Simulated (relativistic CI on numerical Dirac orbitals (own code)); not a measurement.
Relativistic CI calculation, with input and output: Co³⁺

System: Co³⁺.
Method: Dirac-Coulomb-Breit CI, KLI orbitals optimised for each configuration, model QED (radiative potential, 1s self-energy scaled to tabulated hydrogen-like ionisation energies), valence Slater integrals scaled by 0.7, multiplet model of photoemission in the sudden approximation in a parametric crystal field (relativistic CI on numerical Dirac orbitals, in-house).

**Input**
```
atom Co  Z=27  charge=3  electrons=24
nucleus A=59  rms_radius_fm=3.7875
hamiltonian dirac-coulomb  breit=on  qed=on  c_scale=1
orbitals kli  potential=per-configuration
slater_scale 0.7
correlation none
mixing on
configurations
  [Ar] 3d6
  [Ne] 3s 3p6 3d6
end
photoemission 3s T=300 lorentz=1.5 gauss=0.6
crystal_field Oh 10Dq=11400
```

The program writes its results to a structured record and prints no log; tables and figures of this report are taken from that record.

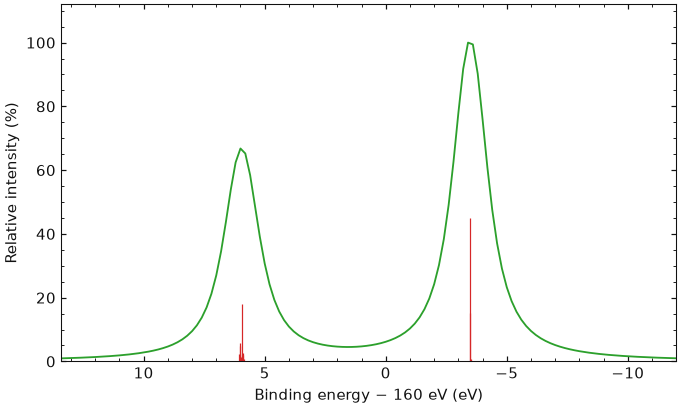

**Figure 1.** 3s photoemission of Co³⁺, [Ar] 3d⁶, in a field of Oh symmetry with 10Dq = 11,400 cm⁻¹. Sticks are the strongest transitions, on a scale of their own. Multiplet model: relativistic Dirac–Coulomb–Breit theory, one configuration a step, Slater integrals scaled by 0.7, 300 K, Voigt broadening (Lorentzian 1.5 eV, Gaussian 0.6 eV full widths), computed with a radial Dirac CI code. The main maxima lie at 156.5 eV (100) and 166.0 eV (67), heights in % of the largest; the centroid is at 160.3 eV. The ground state has S = 2.00.

**Results in brief**

| quantity | value |
| --- | --- |
| outcome | converged |
| hardware | 1 CPU thread, shared host |

**Remarks**

To bear in mind: free-ion energies without screening by ligands, so binding energies differ from solids by tens of eV; the exchange splitting of an s hole is too large without intra-shell correlation.
